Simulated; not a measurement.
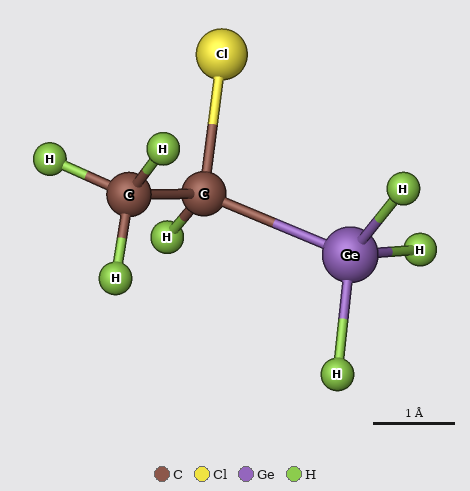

**Figure 1.** The structure as given in the input (ball-and-stick view, seen at an oblique angle). Sticks mark near contacts. Bond lengths as drawn: C–C 1.52 Å, C–Cl 1.84 Å, C–Ge 1.99 Å, C–H 1.10 Å and Ge–H 1.55 Å.

# Run report: C2H7ClGe, nudged elastic band

- system: C2H7ClGe, SMILES C[CH](Cl)[GeH3]
- method: RKS PBE/def2-mTZVP

It belongs to a series of runs on one base structure; here: band between the two ends.

**The input**
```yaml
crystal:
  periodic: [false, false, false]
  atoms:
    - { symbol: C, position_ang: [-0.630441, 1.296043, 0.16066] }
    - { symbol: C, position_ang: [0.511677, 0.391107, -0.261285] }
    - { symbol: Cl, position_ang: [2.01573, 0.7676, 0.73245] }
    - { symbol: Ge, position_ang: [0.121591, -1.554163, -0.061422] }
    - { symbol: H, position_ang: [-1.513735, 1.099305, -0.468379] }
    - { symbol: H, position_ang: [-0.361462, 2.356416, 0.045777] }
    - { symbol: H, position_ang: [-0.914508, 1.128612, 1.209106] }
    - { symbol: H, position_ang: [0.808239, 0.595209, -1.298728] }
    - { symbol: H, position_ang: [1.346113, -2.385584, -0.508026] }
    - { symbol: H, position_ang: [-1.101629, -1.910382, -0.950588] }
    - { symbol: H, position_ang: [-0.216274, -1.840965, 1.420935] }
basis:
  gaussian: { orbitals: def2-mTZVP }
hamiltonian:
  xc: pbe
neb:
  order_check: false
  images: 7
  f_tol: 0.03
  max_iterations: 60
  final_atoms:
    - { symbol: C, position_ang: [-0.65077182, 1.29189576, 0.12131737] }
    - { symbol: C, position_ang: [0.46236056, 0.37650085, -0.35326091] }
    - { symbol: Cl, position_ang: [2.05881071, 0.87081395, 0.4205224] }
    - { symbol: Ge, position_ang: [0.16451777, -1.55142632, 0.05924948] }
    - { symbol: H, position_ang: [-0.42776936, 2.3439182, -0.11039067] }
    - { symbol: H, position_ang: [-0.81037268, 1.20896076, 1.20558391] }
    - { symbol: H, position_ang: [-1.59310467, 1.0248893, -0.38419956] }
    - { symbol: H, position_ang: [0.63025095, 0.49386999, -1.43190635] }
    - { symbol: H, position_ang: [1.33954834, -2.3924222, -0.49021422] }
    - { symbol: H, position_ang: [-1.16140315, -2.00811482, -0.60971732] }
    - { symbol: H, position_ang: [0.05323435, -1.71568746, 1.59351586] }
  initial_path:
    images:
      - { positions_ang: [[-0.630441, 1.296043, 0.16066], [0.511677, 0.391107, -0.261285], [2.01573, 0.7676, 0.73245], [0.121591, -1.554163, -0.061422], [-1.513735, 1.099305, -0.468379], [-0.361462, 2.356416, 0.045777], [-0.914508, 1.128612, 1.209106], [0.808239, 0.595209, -1.298728], [1.346113, -2.385584, -0.508026], [-1.101629, -1.910382, -0.950588], [-0.216274, -1.840965, 1.420935]] }
      - { positions_ang: [[-0.61040644, 1.28026799, 0.17252885], [0.53232086, 0.3930042, -0.23532854], [1.97583197, 0.72833367, 0.80902159], [0.12584367, -1.53191641, -0.0968025], [-1.46223629, 0.98383674, -0.13864297], [-0.5639996, 2.15588581, -0.14525685], [-0.75613363, 1.38616665, 1.09200834], [0.86419103, 0.62298744, -1.26214013], [1.33207363, -2.37262349, -0.51396516], [-1.08735806, -1.84830335, -1.02639303], [-0.28482613, -1.85444125, 1.36547039]] }
      - { positions_ang: [[-0.59037188, 1.26449298, 0.1843977], [0.55296473, 0.39490139, -0.20937207], [1.93593394, 0.68906735, 0.88559319], [0.13009634, -1.50966981, -0.13218301], [-1.41073758, 0.86836848, 0.19109305], [-0.7665372, 1.95535562, -0.3362907], [-0.59775927, 1.64372131, 0.97491069], [0.92014305, 0.65076589, -1.22555225], [1.31803425, -2.35966299, -0.51990432], [-1.07308712, -1.7862247, -1.10219807], [-0.35337826, -1.86791751, 1.31000579]] }
      - { positions_ang: [[-0.57033733, 1.24871796, 0.19626655], [0.57360859, 0.39679859, -0.18341561], [1.89603591, 0.64980102, 0.96216478], [0.134349, -1.48742322, -0.16756351], [-1.35923886, 0.75290022, 0.52082908], [-0.9690748, 1.75482544, -0.52732454], [-0.4393849, 1.90127596, 0.85781303], [0.97609508, 0.67854433, -1.18896438], [1.30399488, -2.34670248, -0.52584349], [-1.05881619, -1.72414605, -1.1780031], [-0.42193039, -1.88139376, 1.25454118]] }
      - { positions_ang: [[-0.55030277, 1.23294295, 0.2081354], [0.59425246, 0.39869579, -0.15745914], [1.85613788, 0.61053469, 1.03873638], [0.13860167, -1.46517662, -0.20294401], [-1.30774015, 0.63743196, 0.85056511], [-1.1716124, 1.55429525, -0.71835839], [-0.28101054, 2.15883061, 0.74071537], [1.03204711, 0.70632278, -1.15237651], [1.2899555, -2.33374198, -0.53178265], [-1.04454525, -1.6620674, -1.25380813], [-0.49048252, -1.89487002, 1.19907657]] }
      - { positions_ang: [[-0.57542003, 1.24768115, 0.1864309], [0.56127948, 0.39314705, -0.20640958], [1.90680609, 0.67560451, 0.88418288], [0.1450807, -1.48673905, -0.13739564], [-1.08774745, 1.06405352, 0.61032616], [-1.08130247, 1.46796163, -0.23737281], [-0.60903407, 1.87534528, 0.45948664], [0.93159807, 0.65320958, -1.22225897], [1.30235371, -2.34841203, -0.52139054], [-1.07375972, -1.74857926, -1.09278543], [-0.3545533, -1.85007438, 1.29768639]] }
      - { positions_ang: [[-0.60053729, 1.26241936, 0.16472639], [0.52830651, 0.38759832, -0.25536003], [1.9574743, 0.74067432, 0.72962939], [0.15155972, -1.50830147, -0.07184727], [-0.86775476, 1.49067508, 0.37008722], [-0.99099254, 1.381628, 0.24361276], [-0.9370576, 1.59185996, 0.17825791], [0.83114903, 0.60009638, -1.29214143], [1.31475192, -2.36308209, -0.51099843], [-1.1029742, -1.83509111, -0.93176273], [-0.21862408, -1.80527874, 1.39629621]] }
      - { positions_ang: [[-0.62565456, 1.27715756, 0.14302188], [0.49533353, 0.38204959, -0.30431047], [2.0081425, 0.80574413, 0.5750759], [0.15803875, -1.5298639, -0.00629889], [-0.64776206, 1.91729664, 0.12984827], [-0.90068261, 1.29529438, 0.72459834], [-1.26508114, 1.30837463, -0.10297083], [0.73069999, 0.54698319, -1.36202389], [1.32715013, -2.37775214, -0.50060633], [-1.13218868, -1.92160297, -0.77074002], [-0.08269487, -1.7604831, 1.49490604]] }
      - { positions_ang: [[-0.65077182, 1.29189576, 0.12131737], [0.46236056, 0.37650085, -0.35326091], [2.05881071, 0.87081395, 0.4205224], [0.16451777, -1.55142632, 0.05924948], [-0.42776936, 2.3439182, -0.11039067], [-0.81037268, 1.20896076, 1.20558391], [-1.59310467, 1.0248893, -0.38419956], [0.63025095, 0.49386999, -1.43190635], [1.33954834, -2.3924222, -0.49021422], [-1.16140315, -2.00811482, -0.60971732], [0.05323435, -1.71568746, 1.59351586]] }
```

Command:
```bash
dft run input.yaml --threads 2 --pin off --max-ram 3072MiB --backend cpu --events-out ev --progress --plain --runs-dir out
```

**The program's output**
```
Engine: dft, aarch64-unknown-linux-gnu
Functional definition: PBE
  parameter kappa = 0.804
  parameter beta = 0.06672455060314922
  exchange = pbe_x(kappa = kappa, mu = beta*pi^2/3)
  correlation = pbe_c(beta = beta)
1248 factors; their error is unknown
mean field evaluation 1: about -71201.9414 eV, gradient 7.1e1 eV
mean field evaluation 2: about -71176.1263 eV, gradient 1.2e2 eV
mean field evaluation 4: about -71212.4764 eV, gradient 1.1e1 eV
mean field evaluation 8: about -71212.7471 eV, gradient 2.9e-1 eV
mean field evaluation 16: about -71212.6884 eV, gradient 6.3e-4 eV
mean field -71212.68841775 eV, -2617.0180296583 hartree, gradient 5.8e-5 eV, S^2 0.000000; 0 other end points of the search recorded, 0 dependent functions left out
the calculation of the forces begins
reference -71212.68846203 eV, -2617.0180312856 hartree; 34, 34 occupied and 83, 83 virtual orbitals, 1248 factors
1248 factors; their error is unknown
mean field evaluation 32: about -71212.6884 eV, gradient 9.8e-3 eV
mean field -71212.68842292 eV, -2617.0180298483 hartree, gradient 5.8e-5 eV, S^2 0.000000; 0 other end points of the search recorded, 0 dependent functions left out
[... from here on the field's lines of each further geometry are left out, up to the last ...]
NEB iter   1: max|band force component| = 5.344e2 eV/Å  barrier→ = 199.5009 eV  barrier← = 199.5009 eV  Δτ_max = 0.2000 Å  (256 SCF iters)
NEB iter   2: max|band force component| = 9.072e1 eV/Å  barrier→ = 48.0184 eV  barrier← = 48.0184 eV  Δτ_max = 0.2000 Å  (216 SCF iters)
NEB iter   3: max|band force component| = 6.755e1 eV/Å  barrier→ = 36.4610 eV  barrier← = 36.4610 eV  Δτ_max = 0.1996 Å  (222 SCF iters)
NEB iter   4: max|band force component| = 2.875e1 eV/Å  barrier→ = 19.0096 eV  barrier← = 19.0096 eV  Δτ_max = 0.2000 Å  (220 SCF iters)
NEB iter   5: max|band force component| = 1.394e1 eV/Å  barrier→ = 12.4487 eV  barrier← = 12.4487 eV  Δτ_max = 0.2000 Å  (214 SCF iters)
NEB iter   6: max|band force component| = 9.696e0 eV/Å  barrier→ = 8.6542 eV  barrier← = 8.6542 eV  Δτ_max = 0.2000 Å  (214 SCF iters)
NEB iter   7: max|band force component| = 5.917e0 eV/Å  barrier→ = 5.6812 eV  barrier← = 5.6812 eV  Δτ_max = 0.2000 Å  (218 SCF iters)
NEB iter   8: max|band force component| = 4.293e0 eV/Å  barrier→ = 3.2123 eV  barrier← = 3.2123 eV  Δτ_max = 0.2000 Å  (214 SCF iters)
NEB iter   9: max|band force component| = 2.870e0 eV/Å  barrier→ = 1.3670 eV  barrier← = 1.3670 eV  Δτ_max = 0.2000 Å  (219 SCF iters)
NEB iter  10: max|band force component| = 2.486e0 eV/Å  barrier→ = 0.5793 eV  barrier← = 0.5793 eV  Δτ_max = 0.1981 Å  (212 SCF iters)
NEB iter  11: max|band force component| = 1.474e0 eV/Å  barrier→ = 0.3347 eV  barrier← = 0.3347 eV  Δτ_max = 0.1350 Å  (205 SCF iters)
NEB iter  12: max|band force component| = 4.805e-1 eV/Å  barrier→ = 0.1898 eV  barrier← = 0.1898 eV  CI = image 6  Δτ_max = 0.0712 Å  (213 SCF iters)
NEB iter  13: max|band force component| = 1.203e-1 eV/Å  barrier→ = 0.1707 eV  barrier← = 0.1707 eV  CI = image 6  Δτ_max = 0.0269 Å  (209 SCF iters)
NEB iter  14: max|band force component| = 3.946e-2 eV/Å  barrier→ = 0.1675 eV  barrier← = 0.1675 eV  CI = image 6  Δτ_max = 0.0258 Å  (217 SCF iters)
NEB iter  15: max|band force component| = 5.096e-2 eV/Å  barrier→ = 0.1665 eV  barrier← = 0.1665 eV  CI = image 6  Δτ_max = 0.0129 Å  (215 SCF iters)
NEB iter  16: max|band force component| = 3.695e-2 eV/Å  barrier→ = 0.1661 eV  barrier← = 0.1661 eV  CI = image 6  Δτ_max = 0.0258 Å  (221 SCF iters)
NEB iter  17: max|band force component| = 2.915e-2 eV/Å  barrier→ = 0.1655 eV  barrier← = 0.1655 eV  CI = image 6  Δτ_max = 0.0516 Å  (218 SCF iters)
the calculation of the forces begins
reference -71212.61078567 eV, -2617.0151767321 hartree; 34, 34 occupied and 83, 83 virtual orbitals, 1248 factors
1248 factors; their error is unknown
mean field evaluation 1152: about -71212.5890 eV, gradient 7.7e-2 eV
mean field -71212.52363657 eV, -2617.0119740618 hartree, gradient 1.1e-5 eV, S^2 0.000000; 1 other end points of the search recorded, 0 dependent functions left out
the calculation of the forces begins
reference -71212.52368069 eV, -2617.0119756831 hartree; 34, 34 occupied and 83, 83 virtual orbitals, 1248 factors
NEB iter  18: max|band force component| = 1.839e-2 eV/Å  barrier→ = 0.1648 eV  barrier← = 0.1648 eV  CI = image 6  Δτ_max = 0.0000 Å  (370 SCF iters)
```

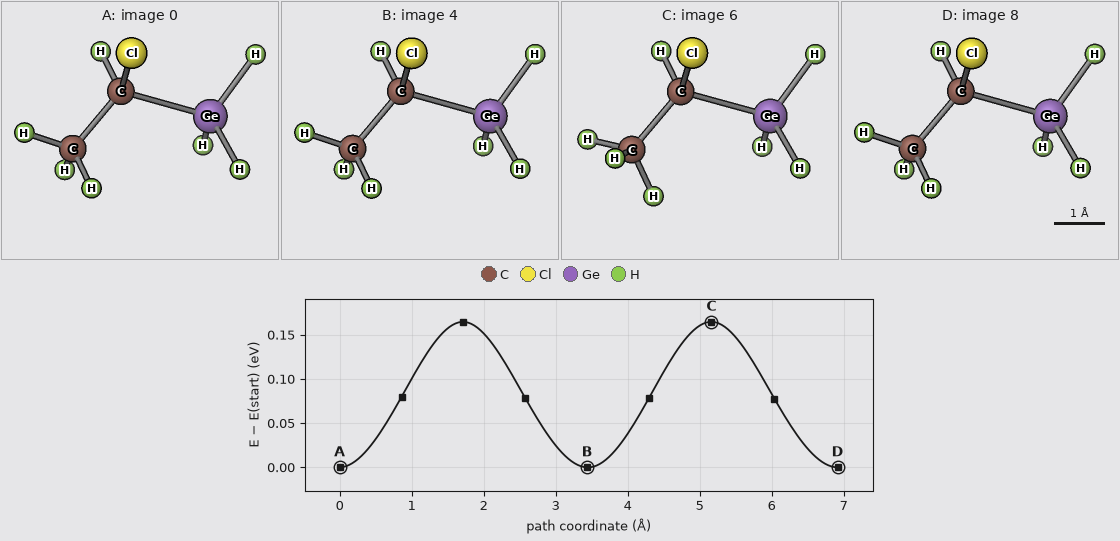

**Figure 2.** Images of the last band (counted from 0; ball-and-stick, seen at a tilt) above the energy along the path; the line is a cubic interpolation that uses the forces. The highest image is number 6, 0.165 eV above the start and 0.165 eV above the end (the climbing image); start and end have the same energy. The path is 6.92 Å long. The band converged in 18 iterations.

```
Total energy: -71212.52368069 eV, -2617.0119756831 hartree
Atom 0 at    -0.654572     1.295752     0.157668 Å, force     0.003379     0.008928    -0.006302 eV/Å
Atom 1 at     0.510087     0.389734    -0.267754 Å, force    -0.018392    -0.006282    -0.002761 eV/Å
Atom 2 at     2.041953     0.763620     0.687481 Å, force     0.011832     0.002846     0.005541 eV/Å
Atom 3 at     0.144339    -1.557887    -0.055607 Å, force    -0.001523    -0.002036    -0.001937 eV/Å
Atom 4 at    -0.359462     1.955010     0.983647 Å, force    -0.000227    -0.005126     0.001429 eV/Å
Atom 5 at    -1.531372     0.725108     0.499345 Å, force     0.001434    -0.000466     0.001693 eV/Å
Atom 6 at    -0.979626     1.935882    -0.675076 Å, force     0.001391    -0.006080     0.001757 eV/Å
Atom 7 at     0.799493     0.582319    -1.307515 Å, force     0.000284     0.000552     0.000339 eV/Å
Atom 8 at     1.347543    -2.392046    -0.553223 Å, force     0.002514     0.003157     0.002101 eV/Å
Atom 9 at    -1.119316    -1.911676    -0.888072 Å, force    -0.001739     0.001642    -0.002278 eV/Å
Atom 10 at    -0.133765    -1.842618     1.439606 Å, force     0.001048     0.002865     0.000418 eV/Å
Dipole moment:    -0.343281     0.021898    -0.202579 e Å
this run last wrote the band of iteration 18 to [file]; this run last wrote the band within `neb.f_tol` of iteration 17 to [file]
```

**The last band as extended XYZ (Å, eV, eV/Å)**
```
11
Properties=species:S:1:pos:R:3:forces:R:3 image=0 energy=-71212.68842
C    -0.6304    1.2960    0.1607    0.0028   0.0075   0.0026
C     0.5117    0.3911   -0.2613    0.0061  -0.0120  -0.0045
Cl    2.0157    0.7676    0.7325   -0.0055  -0.0039   0.0004
Ge    0.1216   -1.5542   -0.0614    0.0071   0.0011  -0.0017
H    -1.5137    1.0993   -0.4684   -0.0025   0.0008  -0.0029
H    -0.3615    2.3564    0.0458   -0.0029   0.0043   0.0015
H    -0.9145    1.1286    1.2091   -0.0008   0.0000   0.0007
H     0.8082    0.5952   -1.2987   -0.0024   0.0003   0.0024
H     1.3461   -2.3856   -0.5080   -0.0005   0.0021   0.0018
H    -1.1016   -1.9104   -0.9506   -0.0037  -0.0016  -0.0002
H    -0.2163   -1.8410    1.4209    0.0022   0.0015  -0.0001
11
Properties=species:S:1:pos:R:3:forces:R:3 image=1 energy=-71212.60858
C    -0.6272    1.3035    0.1797    0.0012   0.0002  -0.0009
C     0.5286    0.3884   -0.2136   -0.0042  -0.0004  -0.0088
Cl    2.0103    0.7367    0.8227    0.0103   0.0206  -0.0342
Ge    0.1142   -1.5575   -0.1040    0.0012  -0.0010   0.0128
H    -1.5982    0.8472   -0.0689   -0.0066   0.0196  -0.0784
H    -0.5708    2.2713   -0.3382    0.0472   0.0459   0.0522
H    -0.6249    1.4988    1.2594   -0.0353  -0.0693   0.0300
H     0.8633    0.5988   -1.2374   -0.0215  -0.0110  -0.0182
H     1.3590   -2.3863   -0.4965    0.0019   0.0001   0.0129
H    -1.0374   -1.8415   -1.1091   -0.0006  -0.0097   0.0168
H    -0.3515   -1.9162    1.3265    0.0063   0.0051   0.0160
11
Properties=species:S:1:pos:R:3:forces:R:3 image=2 energy=-71212.52370
C    -0.6362    1.3016    0.1816   -0.0001   0.0000   0.0000
C     0.5466    0.3913   -0.1785    0.0002  -0.0001   0.0001
Cl    1.9677    0.6421    0.9707   -0.0001  -0.0003   0.0006
Ge    0.1117   -1.5532   -0.1596    0.0000   0.0001  -0.0002
H    -1.5589    0.7363    0.3823    0.0002  -0.0001   0.0012
H    -0.8506    2.0083   -0.6326   -0.0008  -0.0008  -0.0007
H    -0.4200    1.8907    1.0816    0.0005   0.0010  -0.0006
H     0.9593    0.6512   -1.1604    0.0003   0.0002   0.0003
H     1.3488   -2.3873   -0.5654   -0.0001   0.0000  -0.0003
H    -1.0464   -1.8051   -1.1648    0.0000   0.0000  -0.0002
H    -0.3568   -1.9325    1.2655   -0.0001  -0.0001  -0.0003
11
Properties=species:S:1:pos:R:3:forces:R:3 image=3 energy=-71212.61010
C    -0.6270    1.2974    0.1929    0.0019  -0.0009   0.0021
C     0.5567    0.3960   -0.1440    0.0028   0.0009   0.0084
Cl    1.8921    0.5600    1.1180   -0.0160  -0.0173   0.0332
Ge    0.0998   -1.5435   -0.2164   -0.0026   0.0020  -0.0123
H    -1.3824    0.7952    0.8139    0.0308   0.0108   0.0740
H    -1.1188    1.6287   -0.7341   -0.0451  -0.0665  -0.0175
H    -0.2997    2.1958    0.7334    0.0194   0.0533  -0.0605
H     1.0343    0.7101   -1.0801    0.0172   0.0119   0.0182
H     1.3370   -2.3718   -0.6334   -0.0018   0.0030  -0.0121
H    -1.0552   -1.7720   -1.2295    0.0009   0.0082  -0.0176
H    -0.3714   -1.9527    1.1999   -0.0075  -0.0055  -0.0159
11
Properties=species:S:1:pos:R:3:forces:R:3 image=4 energy=-71212.68845
C    -0.6088    1.2979    0.2292    0.0010   0.0006  -0.0001
C     0.5633    0.3934   -0.1030    0.0015  -0.0007   0.0026
Cl    1.8580    0.5345    1.1993   -0.0014  -0.0005  -0.0007
Ge    0.0837   -1.5348   -0.2671    0.0006  -0.0021  -0.0008
H    -1.1025    0.9961    1.1637    0.0003   0.0013   0.0011
H    -1.3544    1.2534   -0.5813   -0.0017  -0.0011   0.0008
H    -0.2869    2.3443    0.3367   -0.0005   0.0001  -0.0018
H     1.0614    0.7233   -1.0243   -0.0005  -0.0002   0.0002
H     1.3436   -2.3609   -0.6139    0.0003   0.0000  -0.0008
H    -0.9725   -1.6960   -1.3954    0.0008   0.0012  -0.0009
H    -0.5197   -2.0081    1.0765   -0.0004   0.0014   0.0004
11
Properties=species:S:1:pos:R:3:forces:R:3 image=5 energy=-71212.60957
C    -0.6263    1.3030    0.2055    0.0041  -0.0009  -0.0002
C     0.5426    0.3918   -0.1563   -0.0028  -0.0013  -0.0084
Cl    1.9555    0.6644    0.9928    0.0141   0.0227  -0.0342
Ge    0.1063   -1.5525   -0.1776    0.0029  -0.0006   0.0125
H    -0.6978    1.4406    1.2917   -0.0370  -0.0709   0.0283
H    -1.5826    0.8764   -0.1350   -0.0039   0.0222  -0.0779
H    -0.5212    2.2959   -0.2538    0.0437   0.0440   0.0576
H     0.9480    0.6495   -1.1430   -0.0222  -0.0086  -0.0227
H     1.3530   -2.3640   -0.5993    0.0038  -0.0021   0.0139
H    -1.0259   -1.7613   -1.2227   -0.0004  -0.0126   0.0181
H    -0.3862   -2.0007    1.2181   -0.0023   0.0081   0.0131
11
Properties=species:S:1:pos:R:3:forces:R:3 image=6 energy=-71212.52364
C    -0.6546    1.2958    0.1577    0.0034   0.0089  -0.0063
C     0.5101    0.3897   -0.2678   -0.0184  -0.0063  -0.0028
Cl    2.0420    0.7636    0.6875    0.0118   0.0028   0.0055
Ge    0.1443   -1.5579   -0.0556   -0.0015  -0.0020  -0.0019
H    -0.3595    1.9550    0.9836   -0.0002  -0.0051   0.0014
H    -1.5314    0.7251    0.4993    0.0014  -0.0005   0.0017
H    -0.9796    1.9359   -0.6751    0.0014  -0.0061   0.0018
H     0.7995    0.5823   -1.3075    0.0003   0.0006   0.0003
H     1.3475   -2.3920   -0.5532    0.0025   0.0032   0.0021
H    -1.1193   -1.9117   -0.8881   -0.0017   0.0016  -0.0023
H    -0.1338   -1.8426    1.4396    0.0010   0.0029   0.0004
11
Properties=species:S:1:pos:R:3:forces:R:3 image=7 energy=-71212.61074
C    -0.6632    1.2878    0.1252    0.0088  -0.0029   0.0024
C     0.4865    0.3869   -0.3150   -0.0137   0.0066  -0.0004
Cl    2.0368    0.8011    0.5936   -0.0038  -0.0131   0.0374
Ge    0.1584   -1.5542    0.0027    0.0048  -0.0037  -0.0115
H    -0.2962    2.2752    0.4364    0.0019   0.0427  -0.0700
H    -1.2366    0.8688    0.9644    0.0450   0.0242   0.0634
H    -1.3580    1.4412   -0.7144   -0.0420  -0.0695   0.0061
H     0.7392    0.5625   -1.3679    0.0212   0.0146   0.0122
H     1.3125   -2.3970   -0.5880   -0.0018   0.0016  -0.0074
H    -1.1867   -1.9732   -0.6514   -0.0029   0.0091  -0.0167
H     0.0727   -1.7560    1.5348   -0.0175  -0.0095  -0.0154
11
Properties=species:S:1:pos:R:3:forces:R:3 image=8 energy=-71212.68842
C    -0.6508    1.2919    0.1213    0.0000   0.0001  -0.0014
C     0.4624    0.3765   -0.3533   -0.0002  -0.0022   0.0054
Cl    2.0588    0.8708    0.4205   -0.0008  -0.0016  -0.0021
Ge    0.1645   -1.5514    0.0592    0.0015   0.0029   0.0016
H    -0.4278    2.3439   -0.1104   -0.0008  -0.0005  -0.0003
H    -0.8104    1.2090    1.2056    0.0010  -0.0003   0.0016
H    -1.5931    1.0249   -0.3842   -0.0002   0.0009   0.0002
H     0.6303    0.4939   -1.4319    0.0001   0.0019  -0.0032
H     1.3395   -2.3924   -0.4902    0.0010  -0.0007   0.0002
H    -1.1614   -2.0081   -0.6097    0.0000  -0.0011  -0.0016
H     0.0532   -1.7157    1.5935   -0.0016   0.0005  -0.0003
```

**Summary**

- outcome: converged
- highest image above the start: 0.165 eV
- highest image above the end: 0.165 eV
- hardware: 2 threads of Arm Neoverse V1, 24 GiB of memory available, shared host
- wall time: 5.2 min (CPU time 10 min)
- peak memory: 0.17 GiB

**Notes**

Whether the highest image is a saddle point, and of what order, was not checked.
